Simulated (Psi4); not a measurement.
# Energy and gradient calculation of GaNH2BrCl

System: GaNH2BrCl.
Method: PBE0/aug-cc-pVDZ, RKS (Psi4 1.11).

The run did not end well. The geometry comes from this level: PBE0-D4/def2-TZVP.

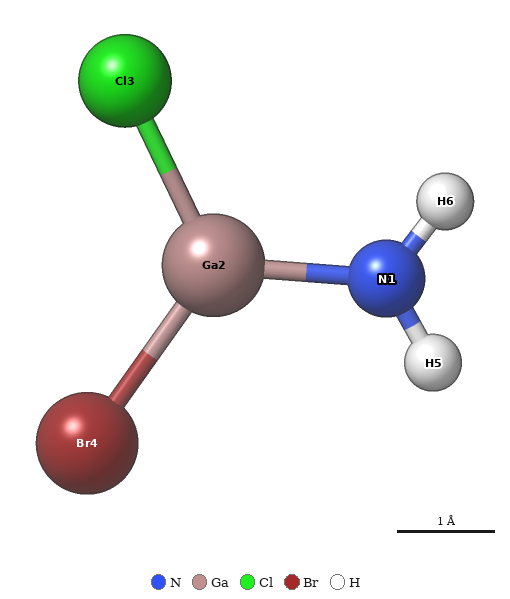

Figure 1. The input geometry (ball-and-stick view, seen on its broad side; atoms are numbered from 1 in the order of the input). Sticks mark near contacts. Bond lengths as drawn: Br–Ga 2.27 Å, Cl–Ga 2.13 Å, Ga–N 1.79 Å and H–N 1.00 Å.

## Input (brclgah2n.in)
```
memory 1.6 GB

molecule m {
  0 1
  N     -0.091300     1.068600    -0.038400
  Ga     0.103300    -0.712300     0.000700
  Cl     1.986200    -1.560900     0.507600
  Br    -1.628200    -2.083300    -0.513200
  H     -0.968900     1.519500    -0.227800
  H      0.641000     1.704400     0.224800
  symmetry c1
}

set basis aug-cc-pVDZ
set reference rks
set scf_type df
set diis false
set scf_initial_accelerator none
set maxiter 80

gradient("pbe0")
```

Hardware: 1 thread of Intel Xeon @ 2.90GHz (Ice Lake), 16 GiB of memory available, shared host.

Run as:
```bash
psi4 brclgah2n.in brclgah2n.out -n 1
```

## The program's output
```
Psi4 1.11 release

gradient() will perform analytic gradient computation.

   => Loading Basis Set <=

    Name: AUG-CC-PVDZ
    Role: ORBITAL
    Keyword: BASIS

         ---------------------------------------------------------
                                   SCF
                              RKS Reference
                        1 Threads,   1525 MiB Core
         ---------------------------------------------------------

  ==> Geometry <==

    Molecular point group: c1
    Full point group: C1

    Geometry (in Angstrom), charge = 0, multiplicity = 1:

       Center              X                  Y                   Z               Mass
    ------------   -----------------  -----------------  -----------------  -----------------
         N            0.177916095519     2.325324131453     0.078498963547    14.003074004430
         GA           0.372516095519     0.544424131453     0.117598963547    68.925573500000
         CL           2.255416095519    -0.304175868547     0.624498963547    34.968852682000
         BR          -1.358983904481    -0.826575868547    -0.396301036453    78.918337600000
         H           -0.699683904481     2.776224131453    -0.110901036453     1.007825032230
         H            0.910216095519     2.961124131453     0.341698963547     1.007825032230

  Running in c1 symmetry.

  Rotational constants: A =      0.12499  B =      0.04244  C =      0.03168 [cm^-1]
  Rotational constants: A =   3747.13582  B =   1272.32108  C =    949.83501 [MHz]
  Nuclear repulsion =  621.323071718398978

  Charge       = 0
  Multiplicity = 1
  Electrons    = 92
  Nalpha       = 46
  Nbeta        = 46

  ==> Algorithm <==

  SCF Algorithm Type is DF.
  DIIS disabled.
  MOM disabled.
  Fractional occupation disabled.
  Guess Type is SAD.
  Energy threshold   = 1.00e-08
  Density threshold  = 1.00e-08
  Integral threshold = 1.00e-12

  ==> Primary Basis <==

  Basis Set: AUG-CC-PVDZ
    Blend: AUG-CC-PVDZ
    Number of shells: 58
    Number of basis functions: 140
    Number of Cartesian functions: 150
    Spherical Harmonics?: true
    Max angular momentum: 2

  ==> DFT Potential <==

   => LibXC <=

    Version 7.1.2

   => Composite Functional: PBE0 <=

    PBE0 Hyb-GGA Exchange-Correlation Functional

    Deriv               =              1
    GGA                 =           TRUE
    Meta                =          FALSE

    Exchange Hybrid     =           TRUE
    MP2 Hybrid          =          FALSE

   => Exchange Functionals <=

    0.7500   Perdew, Burke & Ernzerhof

   => Exact (HF) Exchange <=

    0.2500               HF

   => Correlation Functionals <=

    1.0000   Perdew, Burke & Ernzerhof

   => LibXC Density Thresholds  <==

    XC_HYB_GGA_XC_PBEH:  1.00E-15

   => Molecular Quadrature <=

    Radial Scheme          =       TREUTLER
    Pruning Scheme         =           NONE
    Nuclear Scheme         =       TREUTLER

    Blocking Scheme        =         OCTREE
    BS radius alpha        =              1
    Pruning alpha          =              1
    Radial Points          =             75
    Spherical Points       =            302
    Total Points           =         131974
    Total Blocks           =           1091
    Max Points             =            255
    Max Functions          =            140
    Weights Tolerance      =       1.00E-15

   => Loading Basis Set <=

    Name: (AUG-CC-PVDZ AUX)
    Role: JKFIT
    Keyword: DF_BASIS_SCF

  ==> Integral Setup <==

  DFHelper Memory: AOs need 0.104 GiB; user supplied 0.664 GiB.
  SCF_SUBTYPE=INCORE selected. In-core MEM_DF algorithm will be used.
  Using in-core AOs.

  ==> MemDFJK: Density-Fitted J/K Matrices <==

    J tasked:                   Yes
    K tasked:                   Yes
    wK tasked:                   No
    Memory [MiB]:               679
    Algorithm:                 Core
    Schwarz Cutoff:           1E-12
    Mask sparsity (%):       0.1531
    Fitting Condition:        1E-10

   => Auxiliary Basis Set <=

  Basis Set: (AUG-CC-PVDZ AUX)
    Blend: AUG-CC-PVDZ-JKFIT
    Number of shells: 196
    Number of basis functions: 666
    Number of Cartesian functions: 799
    Spherical Harmonics?: true
    Max angular momentum: 3

  Cached 100.0% of DFT collocation blocks in 0.454 [GiB].

  Minimum eigenvalue in the overlap matrix is 4.4790712924E-04.
  Reciprocal condition number of the overlap matrix is 5.5108950331E-05.
    Using symmetric orthogonalization.

  ==> Pre-Iterations <==

  SCF Guess: Superposition of Atomic Densities via on-the-fly atomic UHF (no occupation information).

   -------------------------
    Irrep   Nso     Nmo
   -------------------------
     A        140     140
   -------------------------
    Total     140     140
   -------------------------

  ==> Iterations <==

                           Total Energy        Delta E     RMS |[F,P]|

   @DF-RKS iter SAD: -5009.09778281347371   -5.00910e+03   0.00000e+00
   @DF-RKS iter   1: -5013.16304448724259   -4.06526e+00   1.04400e-02
   @DF-RKS iter   2: -5012.11492294286199    1.04812e+00   1.73886e-02
   @DF-RKS iter   3: -5007.12302769176313    4.99190e+00   2.32475e-02
   @DF-RKS iter   4: -4896.69972519419662    1.10423e+02   5.93331e-02
   @DF-RKS iter   5: -4818.15980632270566    7.85399e+01   7.62855e-02
   @DF-RKS iter   6: -4739.33785317979891    7.88220e+01   6.31371e-02
   @DF-RKS iter   7: -4687.52938448899022    5.18085e+01   1.15382e-01
   @DF-RKS iter   8: -4692.65089379636265   -5.12151e+00   9.38604e-02
   @DF-RKS iter   9: -4556.70576164000704    1.35945e+02   1.03764e-01
[... 61 lines of further cycles ...]
   @DF-RKS iter  71: -4522.61522292443169    1.18143e+02   8.04927e-02
   @DF-RKS iter  72: -4640.75858433442863   -1.18143e+02   8.00996e-02
   @DF-RKS iter  73: -4522.61522292443806    1.18143e+02   8.04927e-02
   @DF-RKS iter  74: -4640.75858433442045   -1.18143e+02   8.00996e-02
   @DF-RKS iter  75: -4522.61522292443533    1.18143e+02   8.04927e-02
   @DF-RKS iter  76: -4640.75858433442318   -1.18143e+02   8.00996e-02
   @DF-RKS iter  77: -4522.61522292443260    1.18143e+02   8.04927e-02
   @DF-RKS iter  78: -4640.75858433442409   -1.18143e+02   8.00996e-02
   @DF-RKS iter  79: -4522.61522292443806    1.18143e+02   8.04927e-02
   @DF-RKS iter  80: -4640.75858433442500   -1.18143e+02   8.00996e-02

PsiException: Could not converge SCF iterations in 80 iterations.

  Failed to converge.

psi4.driver.p4util.exceptions.SCFConvergenceError: Could not converge SCF iterations in 80 iterations.

Printing out the relevant lines from the Psithon --> Python processed input file:
    core.set_global_option("REFERENCE", "rks")
    core.set_global_option("SCF_TYPE", "df")
    core.set_global_option("DIIS", "false")
    core.set_global_option("SCF_INITIAL_ACCELERATOR", "none")
    core.set_global_option("MAXITER", 80)
--> gradient("pbe0")

!------------------------------------------------------!
!                                                      !
!  Could not converge SCF iterations in 80 iterations. !
!                                                      !
!------------------------------------------------------!

    Psi4 run time: 0:00:47.22
```

## Outcome

| quantity | value |
| --- | --- |
| outcome | not converged |
| wall time | 48 s |
| peak memory | 0.88 GiB |

The run did not converge: “Could not converge SCF iterations in 80 iterations.” Its last values are not results.
